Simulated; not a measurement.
**TiO₂: geometry relaxation (part 1 of 3)**

- system: TiO₂ (slab, 6 atoms in the cell)
- method: DFT, PBE, dispersion d3bj, plane waves, PAW, PAW set soft_1, no spin polarisation

The input holds or restrains some coordinates. Forces given for the steps count only the free coordinates. Figures and captions count atoms from 1; the log counts them from 0 in places.

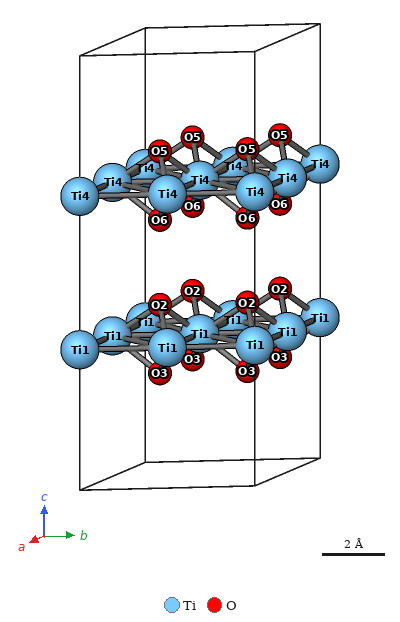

The input geometry (ball-and-stick view of the 2 × 2 repeat of the cell, with the vacuum cut short, seen slightly off an axis; atoms are numbered from 1 in the order of the input). An atom can appear more than once, as a periodic image. Near neighbours in the periodic cell (some may lie outside the picture): Ti has 6 O at 2.00 Å and 6 Ti at 2.87 Å; O has 3 Ti at 2.00 Å.

**Input**
```yaml
crystal:
  lattice:
    - [2.8697750156, 0.0, 0.0]
    - [-1.4348875078, 2.4852980666, 0.0]
    - [0.0, 0.0, 22.0087364864]
  atoms:
    - { symbol: Ti, position: [0.0, 0.0, 0.2556795628] }
    - { symbol: O, position: [0.3333333333, 0.6666666667, 0.3068948664] }
    - { symbol: O, position: [0.3333333333, 0.6666666667, 0.2044642591] }
    - { symbol: Ti, position: [0.0, 0.0, 0.4853323757] }
    - { symbol: O, position: [0.3333333333, 0.6666666667, 0.5365476793] }
    - { symbol: O, position: [0.3333333333, 0.6666666667, 0.4341170721] }
  symmetry: { detect: false }
basis:
  xc_grid: 3
kpoints:
  mp_grid: { grid: [9, 9, 1], shift: [0.5, 0.5, 0.0] }
hamiltonian:
  xc: pbe
  pseudopotentials: { kind: paw, paw: { folder: soft_1 } }
  dispersion: d3bj
scf:
  occupations: { method: gaussian, width: 0.05 }
output:
  forces: true
  eigenvalues: true
relax:
  adjacent_minimum: "off"
  f_tol: 0.003
  max_steps: 20
  constraints: [{ site: 2 }, { sites: [0, 1, 3, 4, 5], fix: xy }]
efield:
  axis: 3
  dipole_correction: true
  ramp_width: 0.04
```

Run on 1 thread of Arm Neoverse N1, 98 GiB of memory available, shared host.

Launched with:
```bash
dft run input.yaml --threads 1 --pin off --max-ram 3072MiB --backend cpu --events-out ev --progress --plain --runs-dir out
```

**Output**
```
Engine: dft, aarch64-unknown-linux-gnu
Pseudopotentials: kind: paw
Pseudopotential: Ti, paw, valence charge 12, recommended cutoff 420 eV (normal), [file]
Pseudopotential: O, paw, valence charge 6, recommended cutoff 420 eV (normal), [file]
Functional definition: PBE
  parameter kappa = 0.804
  parameter beta = 0.06672455060314922
  exchange = pbe_x(kappa = kappa, mu = beta*pi^2/3)
  correlation = pbe_c(beta = beta)
Crystal: 6 atoms, lattice volume = 156.972 Å³
Basis set: ecut = 420 eV, 3085 PW (Γ), exchange–correlation on 60×60×450 points (27 copies of the dense FFT grid, shifted against one another)
Bands: 30, of which v1, the nominal top of the filled ones, is band 24 counted from 1 (23 counted from 0)
Symmetry: 1 space group operations
k-points: 41 of 81 (time reversal used)
Non-local potential: Ti, projectors of the file, l = 0: 3, l = 1: 2, l = 2: 3, l = 3: 1
Non-local potential: O, projectors of the file, l = 0: 2, l = 1: 2, l = 2: 1
PAW form: soft (Blöchl's): semilocal exchange-correlation on the pseudo side does not see the compensation charge
PAW one-centre angular grid: Ti, 590 points (default); XC on 64 Gauss nodes
PAW one-centre angular grid: O, 110 points (default); XC on 64 Gauss nodes
Initial density: superposition of atomic densities (neutral atoms: chi_scale 0, normalization atom)
Initial wavefunctions: pseudopotential atomic-orbital guess
Functional: x = pbe(κ = 0.804, μ = 0.2195149727645171), c = pbe(β = 0.06672455060314922)
SCF iter   1: F=—  HF=-7283.102004 eV  |F-HF|=—  |Δ(HF+E_count)|=         —  Δρ=1.48e-1  dr2=3.84e1  ethr=3.10e-3  p=-0.000 e·Å  D=-1.35e-7 V/Å  ΔV_dip=0.00 eV  dr2_dipole=5.62e-9  V_vac-E_F(+/−)=9.79/9.79 eV  ⟨swp⟩=6.9  Hψ=6013  notcnv=0
efield: sawtooth ramp at fractional position 0.8505 (placed from the atoms, in the widest stretch of the axis that holds none; the zero of the levels goes with the place), width 0.0400; the density the first Hamiltonian is built on has a dipole p = -0.000 e·Å; the dipole correction subtracts the counter field D = -1.35e-7 V/Å, which shifts the + side's vacuum level by +0.00 eV against the − side's; the planar-averaged density in the ramp window peaks in size at 1.8e-6 e/Å³
preconditioner: auto → none  [insulator: Δε(μ)=4.401 eV  Ē_g=12.372 eV  σ=0.050 eV  W_gap=1.00  n_scr=14 (ndim 8)  ℏωp=16.8 eV  f_vac=0.539  D(μ)=0.00/eV (n_scr^D=0)  ε∞_Penn≈2.8]
SCF iter   2: F=—  HF=-7306.077741 eV  |F-HF|=—  |Δ(HF+E_count)|=    2.30e1  Δρ=4.50e-1  dr2=4.13e2  ethr=3.10e-3  p=0.000 e·Å  D=5.68e-5 V/Å  ΔV_dip=-0.00 eV  dr2_dipole=1.21e-5  V_vac-E_F(+/−)=9.99/9.99 eV  ⟨swp⟩=6.4  Hψ=4557  notcnv=0  defer=77  recentre
preconditioner: auto → LDOS  [metal: Δε(μ)=0.045 eV  Ē_g=7.743 eV  σ=0.050 eV  W_gap=0.48  n_scr=14 (ndim 8)  ℏωp=16.8 eV  f_vac=0.550  D(μ)=2.06/eV (n_scr^D=10)  β→1.0]
SCF iter   3: F=—  HF=-7278.272071 eV  |F-HF|=—  |Δ(HF+E_count)|=    2.78e1  Δρ=9.44e-2  dr2=1.73e1  ethr=3.10e-3  p=0.000 e·Å  D=1.43e-4 V/Å  ΔV_dip=-0.00 eV  dr2_dipole=4.43e-7  V_vac-E_F(+/−)=8.38/8.38 eV  ⟨swp⟩=5.7  Hψ=4270  notcnv=0  defer=75
SCF iter   4: F=—  HF=-7275.309275 eV  |F-HF|=—  |Δ(HF+E_count)|=    2.96e0  Δρ=3.22e-2  dr2=2.21e0  ethr=3.10e-3  p=-0.001 e·Å  D=-1.06e-3 V/Å  ΔV_dip=0.02 eV  dr2_dipole=1.19e-5  V_vac-E_F(+/−)=7.50/7.48 eV  ⟨swp⟩=4.1  Hψ=3234  notcnv=0  defer=81
SCF iter   5: F=—  HF=-7274.932214 eV  |F-HF|=—  |Δ(HF+E_count)|=   3.77e-1  Δρ=6.30e-3  dr2=1.03e-1  ethr=3.10e-3  p=0.005 e·Å  D=6.25e-3 V/Å  ΔV_dip=-0.14 eV  dr2_dipole=1.67e-3  V_vac-E_F(+/−)=7.84/7.98 eV  ⟨swp⟩=2.7  Hψ=1875  notcnv=0  defer=80
SCF iter   6: F=—  HF=-7274.931226 eV  |F-HF|=—  |Δ(HF+E_count)|=   9.87e-4  Δρ=5.04e-3  dr2=8.80e-2  ethr=2.15e-4  p=-0.001 e·Å  D=-1.03e-3 V/Å  ΔV_dip=0.02 eV  dr2_dipole=6.52e-4  V_vac-E_F(+/−)=7.75/7.72 eV  ⟨swp⟩=4.2  Hψ=2479  notcnv=0  defer=78
SCF iter   7: F=—  HF=-7274.923810 eV  |F-HF|=—  |Δ(HF+E_count)|=   7.42e-3  Δρ=1.35e-3  dr2=3.77e-3  ethr=1.83e-4  p=0.001 e·Å  D=1.00e-3 V/Å  ΔV_dip=-0.02 eV  dr2_dipole=3.45e-5  V_vac-E_F(+/−)=7.82/7.84 eV  ⟨swp⟩=2.8  Hψ=1784  notcnv=0  defer=78
SCF iter   8: F=—  HF=-7274.923274 eV  |F-HF|=—  |Δ(HF+E_count)|=   5.36e-4  Δρ=6.46e-4  dr2=9.76e-4  ethr=7.85e-6  p=0.002 e·Å  D=2.20e-3 V/Å  ΔV_dip=-0.05 eV  dr2_dipole=7.88e-5  V_vac-E_F(+/−)=7.81/7.86 eV  ⟨swp⟩=2.0  Hψ=1732  notcnv=0  defer=74
SCF iter   9: F=—  HF=-7274.923177 eV  |F-HF|=—  |Δ(HF+E_count)|=   9.71e-5  Δρ=1.17e-4  dr2=5.22e-5  ethr=2.03e-6  p=0.001 e·Å  D=1.54e-3 V/Å  ΔV_dip=-0.03 eV  dr2_dipole=1.10e-5  V_vac-E_F(+/−)=7.82/7.85 eV  ⟨swp⟩=2.1  Hψ=1615  notcnv=0  defer=74
SCF iter  10: F=—  HF=-7274.923225 eV  |F-HF|=—  |Δ(HF+E_count)|=   4.78e-5  Δρ=7.31e-5  dr2=3.32e-5  ethr=1.09e-7  p=0.001 e·Å  D=1.36e-3 V/Å  ΔV_dip=-0.03 eV  dr2_dipole=1.34e-5  V_vac-E_F(+/−)=7.82/7.85 eV  ⟨swp⟩=2.2  Hψ=2008  notcnv=0  defer=74
SCF iter  11: F=—  HF=-7274.923219 eV  |F-HF|=—  |Δ(HF+E_count)|=   5.70e-6  Δρ=9.78e-5  dr2=3.53e-5  ethr=6.92e-8  p=0.001 e·Å  D=9.05e-4 V/Å  ΔV_dip=-0.02 eV  dr2_dipole=7.70e-6  V_vac-E_F(+/−)=7.82/7.84 eV  ⟨swp⟩=2.1  Hψ=1650  notcnv=0  defer=74
SCF iter  12: F=—  HF=-7274.923214 eV  |F-HF|=—  |Δ(HF+E_count)|=   5.47e-6  Δρ=5.47e-5  dr2=6.74e-6  ethr=6.92e-8  p=0.000 e·Å  D=4.60e-4 V/Å  ΔV_dip=-0.01 eV  dr2_dipole=8.59e-7  V_vac-E_F(+/−)=7.82/7.83 eV  ⟨swp⟩=2.2  Hψ=1642  notcnv=0  defer=74
SCF iter  13: F=—  HF=-7274.923212 eV  |F-HF|=—  |Δ(HF+E_count)|=   1.70e-6  Δρ=2.54e-5  dr2=1.06e-6  ethr=1.40e-8  p=0.000 e·Å  D=1.77e-4 V/Å  ΔV_dip=-0.00 eV  dr2_dipole=1.91e-7  V_vac-E_F(+/−)=7.83/7.83 eV  ⟨swp⟩=2.2  Hψ=1769  notcnv=0  defer=74
iter 14 did not close the SCF: its close was put off until two iterations running show no level that it waits for move by more than its bar (scf_convergence_deferred on its scf_iter line)
SCF iter  14: F=-7274.923214 eV  HF=-7274.923213 eV  |F-HF|=1.60e-7  |Δ(HF+E_count)|=   1.41e-6  Δρ=9.65e-6  dr2=1.25e-7  ethr=4.69e-10  p=0.000 e·Å  D=1.35e-5 V/Å  ΔV_dip=-0.00 eV  dr2_dipole=3.06e-9  V_vac-E_F(+/−)=7.83/7.83 eV  ⟨swp⟩=12.2  Hψ=7896  notcnv=0
iter 15 did not close the SCF: its close was put off until two iterations running show no level that it waits for move by more than its bar (scf_convergence_deferred on its scf_iter line)
SCF iter  15: F=-7274.923214 eV  HF=-7274.923214 eV  |F-HF|=3.37e-8  |Δ(HF+E_count)|=   2.15e-7  Δρ=1.85e-6  dr2=6.08e-9  ethr=2.60e-10  p=0.000 e·Å  D=2.48e-6 V/Å  ΔV_dip=-0.00 eV  dr2_dipole=3.02e-10  V_vac-E_F(+/−)=7.83/7.83 eV  ⟨swp⟩=3.0  Hψ=4383  notcnv=0
SCF iter  16: F=-7274.923214 eV  HF=-7274.923214 eV  |F-HF|=5.08e-10  |Δ(HF+E_count)|=   3.87e-8  Δρ=4.90e-7  dr2=6.54e-10  ethr=1.27e-11  p=-0.000 e·Å  D=-1.04e-6 V/Å  ΔV_dip=0.00 eV  dr2_dipole=2.28e-11  V_vac-E_F(+/−)=7.83/7.83 eV  ⟨swp⟩=1.9  Hψ=3352  notcnv=0
SCF 1 converged in 16 iterations: F = -7274.923214 eV  dr2 = 6.54e-10
  greatest PAW one-centre occupation: 0.999 electrons in one spin orbital (limit 2), on the Ti atom at site 0 (counted from 0), in its partial waves of l = 0
relax step   1: F+E_penalty+E_count = -7274.92321366 eV  Δ(F+E_penalty+E_count) = +0.000e0 eV  max|allowed force component| = 1.078e-1 eV/Å  Δτ_max = 0.0000 Å  (16 SCF iters, dr2 threshold 2.25e-7 eV, accepted)
Initial density: handed on by an earlier stage of this run
Initial wavefunctions: those handed on with the density
iter 1 solved again at ethr=5.22e-4 eV; its pass at ethr=3.10e-3 eV (dr2=2.51e-1 eV) is discarded
SCF iter   1: F=—  HF=-7274.965122 eV  |F-HF|=—  |Δ(HF+E_count)|=         —  Δρ=1.55e-2  dr2=2.50e-1  ethr=5.22e-4  p=-0.000 e·Å  D=-9.17e-7 V/Å  ΔV_dip=0.00 eV  dr2_dipole=6.34e-3  V_vac-E_F(+/−)=7.87/7.87 eV  ⟨swp⟩=1.6  Hψ=5788  notcnv=0  defer=60
efield: sawtooth ramp at fractional position 0.8505 (handed on by an earlier solve), width 0.0400; the density the first Hamiltonian is built on has a dipole p = -0.000 e·Å; the dipole correction subtracts the counter field D = -9.17e-7 V/Å, which shifts the + side's vacuum level by +0.00 eV against the − side's; the planar-averaged density in the ramp window peaks in size at 5.4e-7 e/Å³
preconditioner: auto → none  [insulator: Δε(μ)=1.076 eV  Ē_g=9.427 eV  σ=0.050 eV  W_gap=1.00  n_scr=14 (ndim 8)  ℏωp=16.8 eV  f_vac=0.569  D(μ)=0.00/eV (n_scr^D=0)  ε∞_Penn≈4.2]
SCF iter   2: F=—  HF=-7275.057016 eV  |F-HF|=—  |Δ(HF+E_count)|=   9.19e-2  Δρ=2.12e-2  dr2=1.40e0  ethr=5.22e-4  p=-0.052 e·Å  D=-6.04e-2 V/Å  ΔV_dip=1.33 eV  dr2_dipole=1.56e-1  V_vac-E_F(+/−)=8.92/7.59 eV  ⟨swp⟩=3.9  Hψ=2940  notcnv=0  defer=63  recentre
SCF iter   3: F=—  HF=-7274.959101 eV  |F-HF|=—  |Δ(HF+E_count)|=   9.79e-2  Δρ=1.30e-2  dr2=3.15e-1  ethr=5.22e-4  p=0.012 e·Å  D=1.43e-2 V/Å  ΔV_dip=-0.32 eV  dr2_dipole=2.78e-2  V_vac-E_F(+/−)=7.64/7.95 eV  ⟨swp⟩=3.4  Hψ=2587  notcnv=0  defer=57
SCF iter   4: F=—  HF=-7274.929902 eV  |F-HF|=—  |Δ(HF+E_count)|=   2.92e-2  Δρ=7.46e-3  dr2=4.09e-2  ethr=5.22e-4  p=-0.008 e·Å  D=-8.90e-3 V/Å  ΔV_dip=0.20 eV  dr2_dipole=5.63e-5  V_vac-E_F(+/−)=8.02/7.83 eV  ⟨swp⟩=2.4  Hψ=2088  notcnv=0  defer=59
SCF iter   5: F=—  HF=-7274.929086 eV  |F-HF|=—  |Δ(HF+E_count)|=   8.15e-4  Δρ=2.77e-3  dr2=4.02e-3  ethr=8.53e-5  p=-0.004 e·Å  D=-4.16e-3 V/Å  ΔV_dip=0.09 eV  dr2_dipole=7.01e-6  V_vac-E_F(+/−)=7.94/7.84 eV  ⟨swp⟩=2.6  Hψ=2258  notcnv=0  defer=66
SCF iter   6: F=—  HF=-7274.930612 eV  |F-HF|=—  |Δ(HF+E_count)|=   1.53e-3  Δρ=2.28e-3  dr2=1.63e-2  ethr=8.38e-6  p=-0.006 e·Å  D=-6.50e-3 V/Å  ΔV_dip=0.14 eV  dr2_dipole=2.11e-3  V_vac-E_F(+/−)=7.92/7.77 eV  ⟨swp⟩=3.1  Hψ=2382  notcnv=0  defer=66
SCF iter   7: F=—  HF=-7274.929178 eV  |F-HF|=—  |Δ(HF+E_count)|=   1.43e-3  Δρ=8.65e-4  dr2=2.46e-3  ethr=8.38e-6  p=0.001 e·Å  D=1.23e-3 V/Å  ΔV_dip=-0.03 eV  dr2_dipole=4.74e-5  V_vac-E_F(+/−)=7.88/7.90 eV  ⟨swp⟩=2.5  Hψ=1983  notcnv=0  defer=68
SCF iter   8: F=—  HF=-7274.928927 eV  |F-HF|=—  |Δ(HF+E_count)|=   2.50e-4  Δρ=2.39e-4  dr2=1.40e-4  ethr=5.13e-6  p=0.000 e·Å  D=3.20e-5 V/Å  ΔV_dip=-0.00 eV  dr2_dipole=6.03e-7  V_vac-E_F(+/−)=7.86/7.86 eV  ⟨swp⟩=2.0  Hψ=1517  notcnv=0  defer=68
SCF iter   9: F=—  HF=-7274.928922 eV  |F-HF|=—  |Δ(HF+E_count)|=   5.30e-6  Δρ=9.49e-5  dr2=1.49e-5  ethr=2.92e-7  p=-0.000 e·Å  D=-5.69e-5 V/Å  ΔV_dip=0.00 eV  dr2_dipole=6.25e-7  V_vac-E_F(+/−)=7.86/7.86 eV  ⟨swp⟩=2.7  Hψ=2198  notcnv=0  defer=72
SCF iter  10: F=—  HF=-7274.928921 eV  |F-HF|=—  |Δ(HF+E_count)|=   1.19e-6  Δρ=5.28e-5  dr2=3.68e-6  ethr=3.10e-8  p=-0.000 e·Å  D=-1.31e-4 V/Å  ΔV_dip=0.00 eV  dr2_dipole=1.03e-7  V_vac-E_F(+/−)=7.86/7.86 eV  ⟨swp⟩=2.3  Hψ=1756  notcnv=0  defer=72
iter 11 did not close the SCF: its close was put off until two iterations running show no level that it waits for move by more than its bar (scf_convergence_deferred on its scf_iter line)
SCF iter  11: F=-7274.928921 eV  HF=-7274.928921 eV  |F-HF|=6.64e-8  |Δ(HF+E_count)|=   8.01e-8  Δρ=1.64e-5  dr2=2.38e-7  ethr=1.51e-9  p=-0.000 e·Å  D=-2.58e-4 V/Å  ΔV_dip=0.01 eV  dr2_dipole=9.25e-11  V_vac-E_F(+/−)=7.86/7.85 eV  ⟨swp⟩=10.3  Hψ=6378  notcnv=0
iter 12 did not close the SCF: its close was put off until two iterations running show no level that it waits for move by more than its bar (scf_convergence_deferred on its scf_iter line)
SCF iter  12: F=-7274.928921 eV  HF=-7274.928921 eV  |F-HF|=4.72e-8  |Δ(HF+E_count)|=   5.58e-8  Δρ=5.55e-6  dr2=5.96e-8  ethr=4.96e-10  p=-0.000 e·Å  D=-2.70e-4 V/Å  ΔV_dip=0.01 eV  dr2_dipole=4.09e-9  V_vac-E_F(+/−)=7.86/7.85 eV  ⟨swp⟩=2.2  Hψ=4038  notcnv=0
SCF iter  13: F=-7274.928921 eV  HF=-7274.928921 eV  |F-HF|=2.12e-8  |Δ(HF+E_count)|=   3.86e-9  Δρ=2.78e-6  dr2=2.14e-8  ethr=1.24e-10  p=-0.000 e·Å  D=-2.92e-4 V/Å  ΔV_dip=0.01 eV  dr2_dipole=2.24e-9  V_vac-E_F(+/−)=7.86/7.85 eV  ⟨swp⟩=2.1  Hψ=3482  notcnv=0
SCF 2 converged in 13 iterations: F = -7274.928921 eV  dr2 = 2.14e-8
  greatest PAW one-centre occupation: 0.999 electrons in one spin orbital (limit 2), on the Ti atom at site 3 (counted from 0), in its partial waves of l = 0
relax step   2: F+E_penalty+E_count = -7274.92892096 eV  Δ(F+E_penalty+E_count) = -5.707e-3 eV  max|allowed force component| = 3.138e-2 eV/Å  Δτ_max = 0.1715 Å  (13 SCF iters, dr2 threshold 7.26e-7 eV, accepted)
```

Run time: the run behind this (6 atoms in its input) took 4.3 min (wall time) on one thread of Arm Neoverse N1. The machine was shared with other jobs. The program was a development build.
